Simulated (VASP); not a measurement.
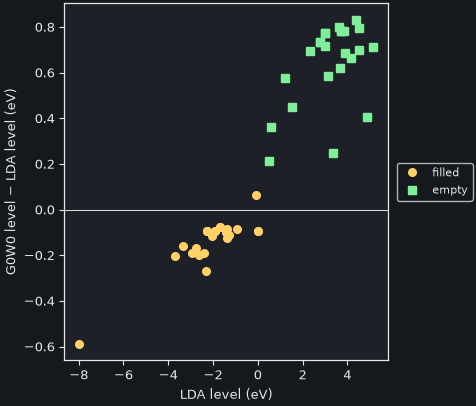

Change of each level from LDA to G0W0 against its LDA energy, both sets counted from their own valence top.

System: zincblende ZrC, space group F-43m, 2 atoms in the primitive cell; cubic a = 5.091 Å. Starting point: LDA, VASP PAW LDA potentials, release 64 (Zr_sv_GW, C_GW), no spin polarisation, no spin-orbit coupling, 4×4×4 k mesh, 500 eV cutoff, Gaussian smearing of 0.01 eV (VASP 6.6.1). Many-body step: G0W0 with cutoff of the response function 200 eV, frequency points 48, empty bands 211 and GW iterations 1.

Q: What does G0W0 do to the gap?

A: Over the k points that were corrected, the smallest gap goes from 0.48 eV in LDA (X to W) to 0.69 eV in G0W0 (direct at W), a change of +0.21 eV (+44 %).

Q: Is the valence band stretched or squeezed?

A: Down to 8.0 eV under the top, the filled levels drop by about 0.07 eV more for each eV of depth, so the valence band is stretched by about 7 %.

Q: What are the quasiparticle weights at the band edges?

A: The quasiparticle weight (renormalisation factor) lies between 0.72 and 0.77 for the top filled and first empty levels.

```
k point  LDA direct gap (eV)  G0W0 direct gap (eV)
      W                 0.54                  0.69
      X                 0.61                  1.06
      Γ                 5.30                  5.98
```

The k mesh is coarse (spacing up to 0.53 Å⁻¹), so the values aren't converged. Bands, screening cutoff and mesh are small and nothing is extrapolated, so the quasiparticle values aren't converged. The usual form of ZrC is rocksalt.

Cost: the VASP run behind this (2 atoms in its input) needed 3.1 min of wall time on one MPI rank of Intel Xeon Platinum 8488C (Sapphire Rapids). Command: `mpirun -np 1 vasp_std > vasp.out`. The host was shared with other jobs, which can slow a run.
